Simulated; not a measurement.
Si₄H₁₀: molecular dynamics (part 1 of 2)

Si₄H₁₀, computed with RKS PBE0-D4/STO-3G.

It belongs to a series of runs on one base structure; here: dynamics from the start. Figures and captions count atoms from 1; the log counts them from 0 in places.

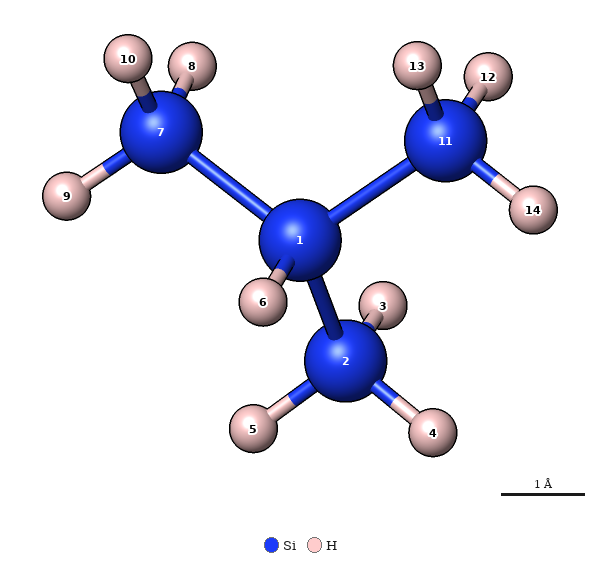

Fig. 1: The starting structure (ball-and-stick view, seen at a tilt; atoms are numbered from 1 in the order of the input).

**Input**
```yaml
crystal:
  periodic: [false, false, false]
  atoms:
    - { symbol: Si, position_ang: [-0.056841, 0.057991, 0.008878] }
    - { symbol: Si, position_ang: [0.067002, -0.0543, 2.245897] }
    - { symbol: H, position_ang: [-1.24521, -0.187877, 2.832382] }
    - { symbol: H, position_ang: [0.852184, -1.188338, 2.67224] }
    - { symbol: H, position_ang: [0.672664, 1.133711, 2.799188] }
    - { symbol: H, position_ang: [1.291135, 0.200628, -0.49588] }
    - { symbol: Si, position_ang: [-1.223739, 1.855666, -0.653412] }
    - { symbol: H, position_ang: [-2.593388, 1.780136, -0.20471] }
    - { symbol: H, position_ang: [-0.65857, 3.07398, -0.123835] }
    - { symbol: H, position_ang: [-1.242251, 1.968046, -2.092352] }
    - { symbol: Si, position_ang: [-0.906717, -1.829755, -0.855007] }
    - { symbol: H, position_ang: [-2.255761, -2.051164, -0.391763] }
    - { symbol: H, position_ang: [-0.944855, -1.777452, -2.297342] }
    - { symbol: H, position_ang: [-0.122053, -2.981171, -0.476882] }
basis:
  gaussian: { orbitals: STO-3G }
hamiltonian:
  xc: pbe0
  dispersion: d4
md:
  timestep: 0.25
  n_steps: 100
  ensemble: nve
  temperature: 1000.0
  initial_velocities: maxwell_boltzmann
  seed: 20823
  masses: [{ species: H, mass: 10.0 }]
```

Hardware: 1 thread of Arm Neoverse V1, 24 GiB of memory available, shared host.

Run as:
```bash
dft run input.yaml --threads 1 --pin off --max-ram 2048MiB --backend cpu --events-out ev --progress --plain --runs-dir out
```

**What the program printed**
```
Engine: dft, aarch64-unknown-linux-gnu
Functional definition: PBE0
  parameter a = 0.25
  parameter kappa = 0.804
  parameter beta = 0.06672455060314922
  exchange = (1 - a)*pbe_x(kappa = kappa, mu = beta*pi^2/3) + a*exact_x
  correlation = pbe_c(beta = beta)
588 factors; integrals over basis functions are off by at most 1.1e-5 eV
mean field evaluation 1: about -31294.8877 eV, gradient 2.0e1 eV
mean field evaluation 2: about -31295.7560 eV, gradient 1.2e1 eV
mean field evaluation 4: about -31296.2803 eV, gradient 2.6e-1 eV
mean field evaluation 8: about -31296.2422 eV, gradient 9.6e-5 eV
mean field -31296.24219135 eV, -1150.1156871772 hartree, gradient 1.5e-5 eV, S^2 0.000000; 0 other end points of the search recorded, 0 dependent functions left out
the calculation of the forces begins
reference -31296.24221070 eV, -1150.1156878882 hartree; 33, 33 occupied and 13, 13 virtual orbitals, 588 factors
md step     0: t =     0.00 fs  T =  1000.0 K  F+E_penalty+E_count = -31296.57529460 eV  E_kin = 1.551120 eV  conserved = -31295.02417462 eV  (18 SCF iters)
these checks for a lower state are left out or cut short: starts, cluster_reference, orbital_swaps, neighbouring_geometries, increment
588 factors; integrals over basis functions are off by at most 1.1e-5 eV
mean field -31296.24073650 eV, -1150.1156337125 hartree, gradient 7.3e-5 eV, S^2 0.000000; 0 other end points of the search recorded, 0 dependent functions left out
the calculation of the forces begins
reference -31296.24075585 eV, -1150.1156344236 hartree; 33, 33 occupied and 13, 13 virtual orbitals, 588 factors
md step     1: t =     0.25 fs  T =   999.0 K  F+E_penalty+E_count = -31296.57381443 eV  E_kin = 1.549639 eV  conserved = -31295.02417546 eV  (15 SCF iters)
[... from here on the SCF iterations and repeated set-up lines of each step are left out, up to the last step ...]
md step     2: t =     0.50 fs  T =   996.2 K  F+E_penalty+E_count = -31296.56939849 eV  E_kin = 1.545223 eV  conserved = -31295.02417500 eV  (15 SCF iters)
md step     3: t =     0.75 fs  T =   991.5 K  F+E_penalty+E_count = -31296.56206169 eV  E_kin = 1.537889 eV  conserved = -31295.02417315 eV  (15 SCF iters)
md step     4: t =     1.00 fs  T =   984.9 K  F+E_penalty+E_count = -31296.55184110 eV  E_kin = 1.527671 eV  conserved = -31295.02416989 eV  (15 SCF iters)
md step     5: t =     1.25 fs  T =   976.5 K  F+E_penalty+E_count = -31296.53879621 eV  E_kin = 1.514631 eV  conserved = -31295.02416522 eV  (15 SCF iters)
md step     6: t =     1.50 fs  T =   966.3 K  F+E_penalty+E_count = -31296.52300901 eV  E_kin = 1.498850 eV  conserved = -31295.02415913 eV  (15 SCF iters)
md step     7: t =     1.75 fs  T =   954.4 K  F+E_penalty+E_count = -31296.50458392 eV  E_kin = 1.480432 eV  conserved = -31295.02415164 eV  (15 SCF iters)
md step     8: t =     2.00 fs  T =   940.9 K  F+E_penalty+E_count = -31296.48364747 eV  E_kin = 1.459505 eV  conserved = -31295.02414278 eV  (15 SCF iters)
md step     9: t =     2.25 fs  T =   925.9 K  F+E_penalty+E_count = -31296.46034784 eV  E_kin = 1.436215 eV  conserved = -31295.02413258 eV  (15 SCF iters)
md step    10: t =     2.50 fs  T =   909.5 K  F+E_penalty+E_count = -31296.43485430 eV  E_kin = 1.410733 eV  conserved = -31295.02412125 eV  (15 SCF iters)
md step    11: t =     2.75 fs  T =   891.8 K  F+E_penalty+E_count = -31296.40735582 eV  E_kin = 1.383247 eV  conserved = -31295.02410881 eV  (15 SCF iters)
md step    12: t =     3.00 fs  T =   872.9 K  F+E_penalty+E_count = -31296.37806003 eV  E_kin = 1.353965 eV  conserved = -31295.02409524 eV  (15 SCF iters)
md step    13: t =     3.25 fs  T =   853.0 K  F+E_penalty+E_count = -31296.34719128 eV  E_kin = 1.323111 eV  conserved = -31295.02408007 eV  (15 SCF iters)
md step    14: t =     3.50 fs  T =   832.3 K  F+E_penalty+E_count = -31296.31499084 eV  E_kin = 1.290926 eV  conserved = -31295.02406441 eV  (15 SCF iters)
md step    15: t =     3.75 fs  T =   810.8 K  F+E_penalty+E_count = -31296.28171191 eV  E_kin = 1.257664 eV  conserved = -31295.02404804 eV  (15 SCF iters)
md step    16: t =     4.00 fs  T =   788.8 K  F+E_penalty+E_count = -31296.24761898 eV  E_kin = 1.223588 eV  conserved = -31295.02403111 eV  (15 SCF iters)
md step    17: t =     4.25 fs  T =   766.5 K  F+E_penalty+E_count = -31296.21298507 eV  E_kin = 1.188971 eV  conserved = -31295.02401393 eV  (15 SCF iters)
md step    18: t =     4.50 fs  T =   744.0 K  F+E_penalty+E_count = -31296.17808822 eV  E_kin = 1.154092 eV  conserved = -31295.02399643 eV  (15 SCF iters)
md step    19: t =     4.75 fs  T =   721.6 K  F+E_penalty+E_count = -31296.14320950 eV  E_kin = 1.119230 eV  conserved = -31295.02397909 eV  (15 SCF iters)
md step    20: t =     5.00 fs  T =   699.3 K  F+E_penalty+E_count = -31296.10862863 eV  E_kin = 1.084667 eV  conserved = -31295.02396184 eV  (15 SCF iters)
md step    21: t =     5.25 fs  T =   677.4 K  F+E_penalty+E_count = -31296.07462158 eV  E_kin = 1.050677 eV  conserved = -31295.02394493 eV  (15 SCF iters)
md step    22: t =     5.50 fs  T =   656.0 K  F+E_penalty+E_count = -31296.04145702 eV  E_kin = 1.017528 eV  conserved = -31295.02392878 eV  (15 SCF iters)
md step    23: t =     5.75 fs  T =   635.3 K  F+E_penalty+E_count = -31296.00939252 eV  E_kin = 0.985479 eV  conserved = -31295.02391349 eV  (19 SCF iters)
md step    24: t =     6.00 fs  T =   615.5 K  F+E_penalty+E_count = -31295.97867181 eV  E_kin = 0.954772 eV  conserved = -31295.02389943 eV  (15 SCF iters)
md step    25: t =     6.25 fs  T =   596.8 K  F+E_penalty+E_count = -31295.94952083 eV  E_kin = 0.925634 eV  conserved = -31295.02388636 eV  (15 SCF iters)
md step    26: t =     6.50 fs  T =   579.1 K  F+E_penalty+E_count = -31295.92214621 eV  E_kin = 0.898271 eV  conserved = -31295.02387485 eV  (15 SCF iters)
md step    27: t =     6.75 fs  T =   562.7 K  F+E_penalty+E_count = -31295.89673129 eV  E_kin = 0.872866 eV  conserved = -31295.02386489 eV  (15 SCF iters)
md step    28: t =     7.00 fs  T =   547.7 K  F+E_penalty+E_count = -31295.87343451 eV  E_kin = 0.849578 eV  conserved = -31295.02385658 eV  (15 SCF iters)
md step    29: t =     7.25 fs  T =   534.2 K  F+E_penalty+E_count = -31295.85238753 eV  E_kin = 0.828537 eV  conserved = -31295.02385009 eV  (15 SCF iters)
md step    30: t =     7.50 fs  T =   522.1 K  F+E_penalty+E_count = -31295.83369355 eV  E_kin = 0.809848 eV  conserved = -31295.02384545 eV  (15 SCF iters)
md step    31: t =     7.75 fs  T =   511.6 K  F+E_penalty+E_count = -31295.81742668 eV  E_kin = 0.793584 eV  conserved = -31295.02384279 eV  (15 SCF iters)
md step    32: t =     8.00 fs  T =   502.7 K  F+E_penalty+E_count = -31295.80363063 eV  E_kin = 0.779789 eV  conserved = -31295.02384152 eV  (15 SCF iters)
md step    33: t =     8.25 fs  T =   495.4 K  F+E_penalty+E_count = -31295.79232049 eV  E_kin = 0.768478 eV  conserved = -31295.02384204 eV  (15 SCF iters)
md step    34: t =     8.50 fs  T =   489.7 K  F+E_penalty+E_count = -31295.78348226 eV  E_kin = 0.759638 eV  conserved = -31295.02384472 eV  (15 SCF iters)
md step    35: t =     8.75 fs  T =   485.6 K  F+E_penalty+E_count = -31295.77707289 eV  E_kin = 0.753224 eV  conserved = -31295.02384895 eV  (15 SCF iters)
md step    36: t =     9.00 fs  T =   483.0 K  F+E_penalty+E_count = -31295.77302463 eV  E_kin = 0.749169 eV  conserved = -31295.02385594 eV  (15 SCF iters)
md step    37: t =     9.25 fs  T =   481.8 K  F+E_penalty+E_count = -31295.77124130 eV  E_kin = 0.747378 eV  conserved = -31295.02386324 eV  (15 SCF iters)
md step    38: t =     9.50 fs  T =   482.1 K  F+E_penalty+E_count = -31295.77160757 eV  E_kin = 0.747736 eV  conserved = -31295.02387180 eV  (15 SCF iters)
md step    39: t =     9.75 fs  T =   483.6 K  F+E_penalty+E_count = -31295.77398711 eV  E_kin = 0.750105 eV  conserved = -31295.02388167 eV  (15 SCF iters)
md step    40: t =    10.00 fs  T =   486.3 K  F+E_penalty+E_count = -31295.77822540 eV  E_kin = 0.754333 eV  conserved = -31295.02389220 eV  (15 SCF iters)
md step    41: t =    10.25 fs  T =   490.1 K  F+E_penalty+E_count = -31295.78415406 eV  E_kin = 0.760250 eV  conserved = -31295.02390357 eV  (15 SCF iters)
md step    42: t =    10.50 fs  T =   494.9 K  F+E_penalty+E_count = -31295.79159226 eV  E_kin = 0.767677 eV  conserved = -31295.02391535 eV  (15 SCF iters)
md step    43: t =    10.75 fs  T =   500.6 K  F+E_penalty+E_count = -31295.80035103 eV  E_kin = 0.776423 eV  conserved = -31295.02392800 eV  (15 SCF iters)
md step    44: t =    11.00 fs  T =   506.9 K  F+E_penalty+E_count = -31295.81023347 eV  E_kin = 0.786293 eV  conserved = -31295.02394028 eV  (15 SCF iters)
md step    45: t =    11.25 fs  T =   513.9 K  F+E_penalty+E_count = -31295.82104080 eV  E_kin = 0.797088 eV  conserved = -31295.02395260 eV  (15 SCF iters)
md step    46: t =    11.50 fs  T =   521.3 K  F+E_penalty+E_count = -31295.83257264 eV  E_kin = 0.808608 eV  conserved = -31295.02396483 eV  (15 SCF iters)
md step    47: t =    11.75 fs  T =   529.1 K  F+E_penalty+E_count = -31295.84462985 eV  E_kin = 0.820653 eV  conserved = -31295.02397682 eV  (15 SCF iters)
md step    48: t =    12.00 fs  T =   537.0 K  F+E_penalty+E_count = -31295.85701674 eV  E_kin = 0.833028 eV  conserved = -31295.02398844 eV  (15 SCF iters)
md step    49: t =    12.25 fs  T =   545.1 K  F+E_penalty+E_count = -31295.86954287 eV  E_kin = 0.845543 eV  conserved = -31295.02399960 eV  (19 SCF iters)
md step    50: t =    12.50 fs  T =   553.2 K  F+E_penalty+E_count = -31295.88202456 eV  E_kin = 0.858014 eV  conserved = -31295.02401007 eV  (15 SCF iters)
md step    51: t =    12.75 fs  T =   561.1 K  F+E_penalty+E_count = -31295.89428564 eV  E_kin = 0.870267 eV  conserved = -31295.02401890 eV  (15 SCF iters)
md step    52: t =    13.00 fs  T =   568.7 K  F+E_penalty+E_count = -31295.90616239 eV  E_kin = 0.882134 eV  conserved = -31295.02402824 eV  (15 SCF iters)
md step    53: t =    13.25 fs  T =   576.0 K  F+E_penalty+E_count = -31295.91749796 eV  E_kin = 0.893461 eV  conserved = -31295.02403688 eV  (15 SCF iters)
md step    54: t =    13.50 fs  T =   582.9 K  F+E_penalty+E_count = -31295.92814767 eV  E_kin = 0.904103 eV  conserved = -31295.02404482 eV  (15 SCF iters)
md step    55: t =    13.75 fs  T =   589.2 K  F+E_penalty+E_count = -31295.93797806 eV  E_kin = 0.913926 eV  conserved = -31295.02405201 eV  (15 SCF iters)
md step    56: t =    14.00 fs  T =   594.9 K  F+E_penalty+E_count = -31295.94686763 eV  E_kin = 0.922809 eV  conserved = -31295.02405864 eV  (15 SCF iters)
md step    57: t =    14.25 fs  T =   600.0 K  F+E_penalty+E_count = -31295.95470613 eV  E_kin = 0.930642 eV  conserved = -31295.02406445 eV  (15 SCF iters)
md step    58: t =    14.50 fs  T =   604.3 K  F+E_penalty+E_count = -31295.96139537 eV  E_kin = 0.937326 eV  conserved = -31295.02406945 eV  (15 SCF iters)
md step    59: t =    14.75 fs  T =   607.8 K  F+E_penalty+E_count = -31295.96684888 eV  E_kin = 0.942775 eV  conserved = -31295.02407376 eV  (15 SCF iters)
md step    60: t =    15.00 fs  T =   610.5 K  F+E_penalty+E_count = -31295.97099144 eV  E_kin = 0.946914 eV  conserved = -31295.02407728 eV  (15 SCF iters)
md step    61: t =    15.25 fs  T =   612.3 K  F+E_penalty+E_count = -31295.97375894 eV  E_kin = 0.949679 eV  conserved = -31295.02407986 eV  (15 SCF iters)
md step    62: t =    15.50 fs  T =   613.1 K  F+E_penalty+E_count = -31295.97509941 eV  E_kin = 0.951017 eV  conserved = -31295.02408255 eV  (15 SCF iters)
md step    63: t =    15.75 fs  T =   613.0 K  F+E_penalty+E_count = -31295.97496930 eV  E_kin = 0.950885 eV  conserved = -31295.02408427 eV  (15 SCF iters)
md step    64: t =    16.00 fs  T =   612.0 K  F+E_penalty+E_count = -31295.97333677 eV  E_kin = 0.949251 eV  conserved = -31295.02408541 eV  (15 SCF iters)
md step    65: t =    16.25 fs  T =   609.9 K  F+E_penalty+E_count = -31295.97017961 eV  E_kin = 0.946094 eV  conserved = -31295.02408598 eV  (15 SCF iters)
md step    66: t =    16.50 fs  T =   606.9 K  F+E_penalty+E_count = -31295.96548528 eV  E_kin = 0.941399 eV  conserved = -31295.02408600 eV  (15 SCF iters)
md step    67: t =    16.75 fs  T =   602.9 K  F+E_penalty+E_count = -31295.95925097 eV  E_kin = 0.935165 eV  conserved = -31295.02408577 eV  (15 SCF iters)
md step    68: t =    17.00 fs  T =   597.9 K  F+E_penalty+E_count = -31295.95148938 eV  E_kin = 0.927397 eV  conserved = -31295.02409189 eV  (15 SCF iters)
md step    69: t =    17.25 fs  T =   591.9 K  F+E_penalty+E_count = -31295.94220174 eV  E_kin = 0.918111 eV  conserved = -31295.02409047 eV  (15 SCF iters)
md step    70: t =    17.50 fs  T =   585.0 K  F+E_penalty+E_count = -31295.93141893 eV  E_kin = 0.907331 eV  conserved = -31295.02408841 eV  (15 SCF iters)
md step    71: t =    17.75 fs  T =   577.1 K  F+E_penalty+E_count = -31295.91917389 eV  E_kin = 0.895088 eV  conserved = -31295.02408584 eV  (15 SCF iters)
md step    72: t =    18.00 fs  T =   568.3 K  F+E_penalty+E_count = -31295.90550782 eV  E_kin = 0.881425 eV  conserved = -31295.02408241 eV  (15 SCF iters)
md step    73: t =    18.25 fs  T =   558.6 K  F+E_penalty+E_count = -31295.89047187 eV  E_kin = 0.866393 eV  conserved = -31295.02407903 eV  (15 SCF iters)
md step    74: t =    18.50 fs  T =   548.0 K  F+E_penalty+E_count = -31295.87412425 eV  E_kin = 0.850049 eV  conserved = -31295.02407497 eV  (15 SCF iters)
md step    75: t =    18.75 fs  T =   536.7 K  F+E_penalty+E_count = -31295.85653272 eV  E_kin = 0.832462 eV  conserved = -31295.02407035 eV  (19 SCF iters)
md step    76: t =    19.00 fs  T =   524.6 K  F+E_penalty+E_count = -31295.83777354 eV  E_kin = 0.813709 eV  conserved = -31295.02406500 eV  (15 SCF iters)
md step    77: t =    19.25 fs  T =   511.8 K  F+E_penalty+E_count = -31295.81793228 eV  E_kin = 0.793873 eV  conserved = -31295.02405933 eV  (15 SCF iters)
md step    78: t =    19.50 fs  T =   498.4 K  F+E_penalty+E_count = -31295.79710246 eV  E_kin = 0.773049 eV  conserved = -31295.02405301 eV  (15 SCF iters)
md step    79: t =    19.75 fs  T =   484.4 K  F+E_penalty+E_count = -31295.77538698 eV  E_kin = 0.751341 eV  conserved = -31295.02404629 eV  (15 SCF iters)
md step    80: t =    20.00 fs  T =   469.9 K  F+E_penalty+E_count = -31295.75289695 eV  E_kin = 0.728858 eV  conserved = -31295.02403905 eV  (15 SCF iters)
md step    81: t =    20.25 fs  T =   455.0 K  F+E_penalty+E_count = -31295.72975148 eV  E_kin = 0.705721 eV  conserved = -31295.02403070 eV  (15 SCF iters)
md step    82: t =    20.50 fs  T =   439.7 K  F+E_penalty+E_count = -31295.70607976 eV  E_kin = 0.682057 eV  conserved = -31295.02402245 eV  (15 SCF iters)
md step    83: t =    20.75 fs  T =   424.2 K  F+E_penalty+E_count = -31295.68201718 eV  E_kin = 0.658003 eV  conserved = -31295.02401373 eV  (15 SCF iters)
md step    84: t =    21.00 fs  T =   408.5 K  F+E_penalty+E_count = -31295.65770718 eV  E_kin = 0.633703 eV  conserved = -31295.02400458 eV  (15 SCF iters)
md step    85: t =    21.25 fs  T =   392.8 K  F+E_penalty+E_count = -31295.63330021 eV  E_kin = 0.609305 eV  conserved = -31295.02399502 eV  (15 SCF iters)
md step    86: t =    21.50 fs  T =   377.1 K  F+E_penalty+E_count = -31295.60895304 eV  E_kin = 0.584968 eV  conserved = -31295.02398511 eV  (15 SCF iters)
md step    87: t =    21.75 fs  T =   361.6 K  F+E_penalty+E_count = -31295.58482784 eV  E_kin = 0.560853 eV  conserved = -31295.02397481 eV  (15 SCF iters)
md step    88: t =    22.00 fs  T =   346.3 K  F+E_penalty+E_count = -31295.56109158 eV  E_kin = 0.537127 eV  conserved = -31295.02396437 eV  (15 SCF iters)
md step    89: t =    22.25 fs  T =   331.3 K  F+E_penalty+E_count = -31295.53791443 eV  E_kin = 0.513961 eV  conserved = -31295.02395376 eV  (15 SCF iters)
md step    90: t =    22.50 fs  T =   316.9 K  F+E_penalty+E_count = -31295.51546885 eV  E_kin = 0.491526 eV  conserved = -31295.02394310 eV  (15 SCF iters)
md step    91: t =    22.75 fs  T =   303.0 K  F+E_penalty+E_count = -31295.49392805 eV  E_kin = 0.469996 eV  conserved = -31295.02393245 eV  (15 SCF iters)
md step    92: t =    23.00 fs  T =   289.8 K  F+E_penalty+E_count = -31295.47346461 eV  E_kin = 0.449543 eV  conserved = -31295.02392193 eV  (15 SCF iters)
md step    93: t =    23.25 fs  T =   277.4 K  F+E_penalty+E_count = -31295.45424871 eV  E_kin = 0.430337 eV  conserved = -31295.02391164 eV  (15 SCF iters)
md step    94: t =    23.50 fs  T =   266.0 K  F+E_penalty+E_count = -31295.43644653 eV  E_kin = 0.412545 eV  conserved = -31295.02390169 eV  (15 SCF iters)
md step    95: t =    23.75 fs  T =   255.5 K  F+E_penalty+E_count = -31295.42021834 eV  E_kin = 0.396326 eV  conserved = -31295.02389220 eV  (15 SCF iters)
md step    96: t =    24.00 fs  T =   246.2 K  F+E_penalty+E_count = -31295.40571675 eV  E_kin = 0.381833 eV  conserved = -31295.02388330 eV  (15 SCF iters)
md step    97: t =    24.25 fs  T =   238.0 K  F+E_penalty+E_count = -31295.39308479 eV  E_kin = 0.369210 eV  conserved = -31295.02387510 eV  (15 SCF iters)
md step    98: t =    24.50 fs  T =   231.2 K  F+E_penalty+E_count = -31295.38245412 eV  E_kin = 0.358586 eV  conserved = -31295.02386770 eV  (15 SCF iters)
md step    99: t =    24.75 fs  T =   225.7 K  F+E_penalty+E_count = -31295.37394323 eV  E_kin = 0.350082 eV  conserved = -31295.02386123 eV  (15 SCF iters)
these checks for a lower state are left out or cut short: starts, cluster_reference, orbital_swaps, neighbouring_geometries, increment
589 factors; integrals over basis functions are off by at most 2.4e-5 eV
mean field evaluation 448: about -31295.0358 eV, gradient 2.1e-5 eV
mean field -31295.03580546 eV, -1150.0713533137 hartree, gradient 2.1e-5 eV, S^2 0.000000; 0 other end points of the search recorded, 0 dependent functions left out
the calculation of the forces begins
reference -31295.03582513 eV, -1150.0713540365 hartree; 33, 33 occupied and 13, 13 virtual orbitals, 589 factors
589 factors; integrals over basis functions are off by at most 2.4e-5 eV
mean field -31295.03580546 eV, -1150.0713533137 hartree, gradient 2.1e-5 eV, S^2 0.000000; 1 other end points of the search recorded, 0 dependent functions left out
the calculation of the forces begins
reference -31295.03582513 eV, -1150.0713540365 hartree; 33, 33 occupied and 13, 13 virtual orbitals, 589 factors
md step   100: t =    25.00 fs  T =   221.6 K  F+E_penalty+E_count = -31295.36765575 eV  E_kin = 0.343800 eV  conserved = -31295.02385577 eV  (20 SCF iters)
```

Time and hardware: the PBE0-D4/STO-3G dynamics run behind this (14 atoms in its input) took 4.7 min of wall time on one thread of Arm Neoverse V1. The machine was shared with other jobs. The program was a development build.
